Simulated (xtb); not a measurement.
# Geometry relaxation, with input and output: C6H7N (part 1 of 3)

The run: geometry relaxation of C6H7N, SMILES Nc1ccccc1. Method and program: GFN2-xTB (xtb 6.7.1).

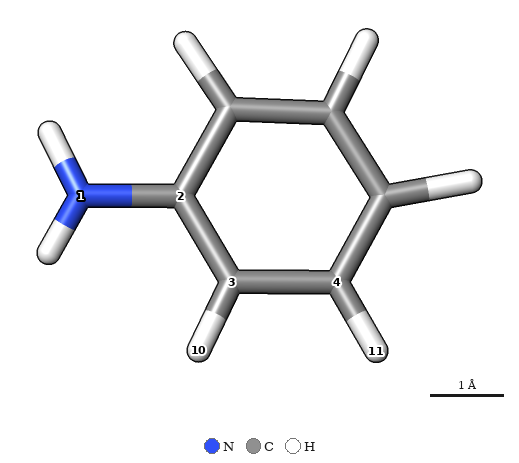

Figure 1. The structure as given in the input (stick view, seen at a tilt; atoms are numbered from 1 in the order of the input). Bond lengths as drawn: C–C 1.37 to 1.45 Å, C–H 1.07 to 1.22 Å, C–N 1.38 Å and H–N 0.90 to 1.02 Å.

The input (coord):
```
$coord
      0.663029308086     -2.644293766189      3.376713817571  n
      0.276542521078     -1.048420053942      1.338908753820  c
      1.119341475400     -1.778326769579     -1.032432970928  c
      0.721932071391     -0.109245067265     -3.173719437264  c
     -0.487058011361      2.168649700621     -2.787289342039  c
     -1.098913535992      2.873574236890     -0.378701115375  c
     -0.844877653059      1.314228930632      1.723808170884  c
      0.914419574445     -4.306837016112      3.071220692264  h
     -0.275219712790     -2.075845250640      4.960474385359  h
      2.002750644140     -3.556124415843     -1.446169608654  h
      1.366933392248     -0.717245550602     -5.052296177754  h
     -0.893273539111      3.860710472610     -4.288223213785  h
     -2.017641686002      4.774279670300      0.041063748688  h
     -1.495680433119      1.787170687842      3.651687865966  h
$end
```

File detailed.inp:
```
$chrg 0
$spin 0
$opt
   hessian=lindh
$end
```

Launched with:
```bash
xtb coord --gfn 2 -I detailed.inp --opt normal | tee out.txt
```

What the program printed:
```
* xtb version 6.7.1
   ID    Z sym.   atoms
    1    7 n      1
    2    6 c      2-7
    3    1 h      8-14

           -------------------------------------------------
          |                Calculation Setup                |
           -------------------------------------------------

          program call               : xtb coord --gfn 2 -I detailed.inp --opt normal
          coordinate file            : coord
          omp threads                :                     1

           -------------------------------------------------
          |                 G F N 2 - x T B                 |
           -------------------------------------------------

      * Hamiltonian:
        H0-scaling (s, p, d)           1.850000    2.230000    2.230000
        zeta-weighting                 0.500000
      * Dispersion:
        s8                             2.700000
        a1                             0.520000
        a2                             5.000000
        s9                             5.000000
      * Repulsion:
        kExp                           1.500000    1.000000
        rExp                           1.000000
      * Coulomb:
        alpha                          2.000000
        third order                    shell-resolved
        anisotropic                    true
        a3                             3.000000
        a5                             4.000000
        cn-shift                       1.200000
        cn-exp                         4.000000
        max-rad                        5.000000

          ...................................................
          :                      SETUP                      :
          :.................................................:
          :  # basis functions                  35          :
          :  # atomic orbitals                  35          :
          :  # shells                           21          :
          :  # electrons                        36          :
          :  max. iterations                   250          :
          :  Hamiltonian                  GFN2-xTB          :
          :  restarted?                      false          :
          :  GBSA solvation                  false          :
          :  PC potential                    false          :
          :  electronic temp.          300.0000000     K    :
          :  accuracy                    1.0000000          :
          :  -> integral cutoff          0.2500000E+02      :
          :  -> integral neglect         0.1000000E-07      :
          :  -> SCF convergence          0.1000000E-05 Eh   :
          :  -> wf. convergence          0.1000000E-03 e    :
          :  Broyden damping             0.4000000          :
          :  net charge                          0          :
          :  unpaired electrons                  0          :
          ...................................................

 iter      E             dE          RMSdq      gap      omega  full diag
   1    -19.5917870 -0.195918E+02  0.417E+00    2.77       0.0  T
   2    -19.6261000 -0.343130E-01  0.259E+00    3.73       1.0  T
   3    -19.6249686  0.113135E-02  0.133E+00    3.69       1.0  T
   4    -19.6287988 -0.383023E-02  0.476E-01    3.65       1.0  T
   5    -19.6307409 -0.194202E-02  0.979E-02    3.72       1.0  T
   6    -19.6307856 -0.447946E-04  0.388E-02    3.69       1.0  T
   7    -19.6307921 -0.646686E-05  0.235E-02    3.69       1.1  T
   8    -19.6307944 -0.231734E-05  0.406E-03    3.69       6.6  T
   9    -19.6307946 -0.164966E-06  0.171E-03    3.69      15.6  T
  10    -19.6307946 -0.341517E-08  0.902E-04    3.69      29.6  T
  11    -19.6307946 -0.471173E-08  0.346E-04    3.69      77.3  T

   *** convergence criteria satisfied after 11 iterations ***

         #    Occupation            Energy/Eh            Energy/eV
      -------------------------------------------------------------
         1        2.0000           -0.6447382             -17.5442
       ...           ...                  ...                  ...
        12        2.0000           -0.4714218             -12.8280
        13        2.0000           -0.4634882             -12.6122
        14        2.0000           -0.4320261             -11.7560
        15        2.0000           -0.4187253             -11.3941
        16        2.0000           -0.4141681             -11.2701
        17        2.0000           -0.3872932             -10.5388
        18        2.0000           -0.3566313              -9.7044 (HOMO)
        19                         -0.2210559              -6.0152 (LUMO)
        20                         -0.1937528              -5.2723
        21                         -0.0814805              -2.2172
        22                          0.0066489               0.1809
        23                          0.0568061               1.5458
       ...                                ...                  ...
        35                          0.6603070              17.9679
      -------------------------------------------------------------
                  HL-Gap            0.1355754 Eh            3.6892 eV
             Fermi-level           -0.2888436 Eh           -7.8598 eV

 SCC (total)                   0 d,  0 h,  0 min,  0.017 sec
 SCC setup                      ...        0 min,  0.000 sec (  0.779%)
 Dispersion                     ...        0 min,  0.000 sec (  0.720%)
 classical contributions        ...        0 min,  0.000 sec (  0.205%)
 integral evaluation            ...        0 min,  0.002 sec ( 12.724%)
 iterations                     ...        0 min,  0.008 sec ( 49.927%)
 molecular gradient             ...        0 min,  0.006 sec ( 34.136%)
 printout                       ...        0 min,  0.000 sec (  1.381%)

         :::::::::::::::::::::::::::::::::::::::::::::::::::::
         ::                     SUMMARY                     ::
         :::::::::::::::::::::::::::::::::::::::::::::::::::::
         :: total energy             -19.285321495762 Eh    ::
         :: gradient norm              0.220943218052 Eh/a0 ::
         :: HOMO-LUMO gap              3.689194375269 eV    ::
         ::.................................................::
         :: SCC energy               -19.630780797055 Eh    ::
         :: -> isotropic ES            0.009746884596 Eh    ::
         :: -> anisotropic ES          0.005267697043 Eh    ::
         :: -> anisotropic XC          0.014363011986 Eh    ::
         :: -> dispersion             -0.009992471373 Eh    ::
         :: repulsion energy           0.345459301293 Eh    ::
         :: add. restraining           0.000000000000 Eh    ::
         :: total charge               0.000000000000 e     ::
         :::::::::::::::::::::::::::::::::::::::::::::::::::::

      -----------------------------------------------------------
     |                   =====================                   |
     |                        A N C O P T                        |
     |                   =====================                   |
     |               Approximate Normal Coordinate               |
     |                Rational Function Optimizer                |
      -----------------------------------------------------------
      -----------------------------------------------------------
     |                   =====================                   |
     |                        A N C O P T                        |
     |                   =====================                   |
     |               Approximate Normal Coordinate               |
     |                Rational Function Optimizer                |
      -----------------------------------------------------------

          ...................................................
          :                      SETUP                      :
          :.................................................:
          :   optimization level            normal          :
          :   max. optcycles                   200          :
          :   ANC micro-cycles                  20          :
          :   degrees of freedom                36          :
          :.................................................:
          :   RF solver                   davidson          :
          :   write xtbopt.log                true          :
          :   linear?                        false          :
          :   energy convergence         0.5000000E-05 Eh   :
          :   grad. convergence          0.1000000E-02 Eh/α :
          :   maxmium RF displ.          1.0000000          :
          :   Hlow (freq-cutoff)         0.1000000E-01      :
          :   Hmax (freq-cutoff)         5.0000000          :
          :   S6 in model hess.         20.0000000          :
          ...................................................

generating ANC from exact Hessian ...
Using Lindh-Hessian (2007)
 Shifting diagonal of input Hessian by    4.1941793062390082E-003
 Lowest  eigenvalues of input Hessian
    0.000000    0.000000    0.000000    0.000000    0.000000    0.000000
    0.010000    0.012631    0.017335    0.019056    0.030872    0.031048
    0.050444    0.063135    0.071757    0.077621    0.085059    0.090129
 Highest eigenvalues
    1.446493    1.649900    1.796216    1.889766    2.043144    2.091486

........................................................................
.............................. CYCLE    1 ..............................
........................................................................

 iter      E             dE          RMSdq      gap      omega  full diag
   1    -19.6307946 -0.196308E+02  0.125E-04    3.69       0.0  T
   2    -19.6307946 -0.303793E-10  0.664E-05    3.69     402.8  T
   3    -19.6307946  0.187228E-11  0.382E-05    3.69     699.7  T
     SCC iter.                  ...        0 min,  0.003 sec
     gradient                   ...        0 min,  0.006 sec
 * total energy  :   -19.2853215 Eh     change       -0.7533600E-09 Eh
   gradient norm :     0.2209445 Eh/α   predicted     0.0000000E+00 (-100.00%)
   displ. norm   :     0.3001671 α      lambda       -0.4258189E-01
   maximum displ.:     0.1671092 α      in ANC's #20, #8, #24, ...

........................................................................
.............................. CYCLE    2 ..............................
........................................................................

 iter      E             dE          RMSdq      gap      omega  full diag
   1    -19.6547877 -0.196548E+02  0.449E-01    3.83       0.0  T
   2    -19.6548710 -0.833358E-04  0.257E-01    3.84       1.0  T
   3    -19.6547444  0.126612E-03  0.127E-01    3.84       1.0  T
   4    -19.6549201 -0.175697E-03  0.125E-02    3.84       2.1  T
   5    -19.6549206 -0.493177E-06  0.652E-03    3.83       4.1  T
   6    -19.6549207 -0.137716E-06  0.293E-03    3.84       9.1  T
   7    -19.6549207 -0.298614E-07  0.908E-04    3.84      29.4  T
   8    -19.6549207 -0.184469E-08  0.452E-04    3.84      59.1  T
     SCC iter.                  ...        0 min,  0.006 sec
     gradient                   ...        0 min,  0.006 sec
 * total energy  :   -19.3120981 Eh     change       -0.2677656E-01 Eh
   gradient norm :     0.0632683 Eh/α   predicted    -0.2320927E-01 ( -13.32%)
   displ. norm   :     0.2350889 α      lambda       -0.8113317E-02
   maximum displ.:     0.0936958 α      in ANC's #20, #2, #5, ...

........................................................................
.............................. CYCLE    3 ..............................
........................................................................

 iter      E             dE          RMSdq      gap      omega  full diag
   1    -19.6730772 -0.196731E+02  0.301E-01    3.93       0.0  T
   2    -19.6731183 -0.411034E-04  0.171E-01    3.94       1.0  T
   3    -19.6730686  0.496893E-04  0.833E-02    3.94       1.0  T
   4    -19.6731395 -0.708095E-04  0.838E-03    3.94       3.2  T
   5    -19.6731397 -0.216798E-06  0.454E-03    3.94       5.9  T
   6    -19.6731397 -0.523191E-07  0.180E-03    3.94      14.8  T
   7    -19.6731397 -0.139433E-07  0.483E-04    3.94      55.4  T
   8    -19.6731397 -0.150202E-09  0.240E-04    3.94     111.5  T
     SCC iter.                  ...        0 min,  0.006 sec
     gradient                   ...        0 min,  0.006 sec
 * total energy  :   -19.3160735 Eh     change       -0.3975432E-02 Eh
   gradient norm :     0.0160161 Eh/α   predicted    -0.4280857E-02 (   7.68%)
   displ. norm   :     0.1274612 α      lambda       -0.9027405E-03
   maximum displ.:     0.0606672 α      in ANC's #5, #1, #8, ...
```

Timing: the xtb run behind this (14 atoms in its input) took 0.2 s (wall time) on one thread of Intel Xeon Platinum 8259CL (Skylake/Cascade Lake). The host was shared, so the time is rough.
